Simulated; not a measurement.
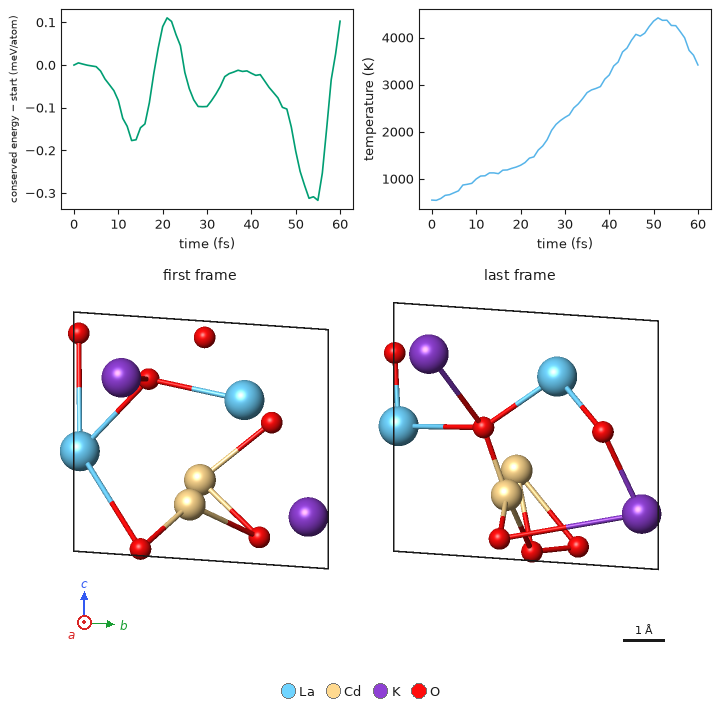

First-principles dynamics of an amorphous cell of composition KLaCdO$_{3}$ (12 atoms in the cell), 60 fs long. The picture is a ball-and-stick view of the simulation cell, seen along the a axis. Bonds to atoms that aren't drawn are left out.

Method: DFT, PAW plane waves, PBE. Set-up: plane-wave cutoff 420 eV; k-point mesh 3 × 3 × 3; cold smearing 0.15 eV; Langevin thermostat and barostat (NPT); set temperature 600 K; time step 1 fs; target pressure 0 GPa.

Q: Is this trajectory numerically sound?

A: The conserved quantity stays between −0.32 and 0.11 meV per atom of its start. A straight-line fit has a slope that amounts to −0.12 meV per atom over 60 fs (under 0.1 % of the mean kinetic energy), and the ripple about it is under 0.1 % of the kinetic energy's fluctuation. With a drift under 2 % and a ripple under 7 %, the integration is accurate. The mean temperature in the second half is 3549 K (standard deviation 661 K). That is above the set 600 K, because the structure releases potential energy faster than the thermostat removes it. The potential energy still changes at the end, so equilibrium isn't shown. The pressure hasn't settled at its target of 0.0 GPa. The potential energy in the second half lies on average 567 meV per atom below the first frame. The mean pressure there is 2.1 GPa. The volume ends +12.2 % from the start.

Limits of the set-up: the periodic images lie only 6.0 Å apart, so the values are limited by the cell's size.

The run behind this (12 atoms in its input) took 28 min of wall time on 2 threads of Arm Neoverse N1, with a peak memory of 0.88 GiB. Launch command: `dft run input.yaml --threads 2 --pin off --max-ram 2560MiB --backend cpu --events-out ev --progress --plain --runs-dir out`. The host was shared, and the program was a development build.
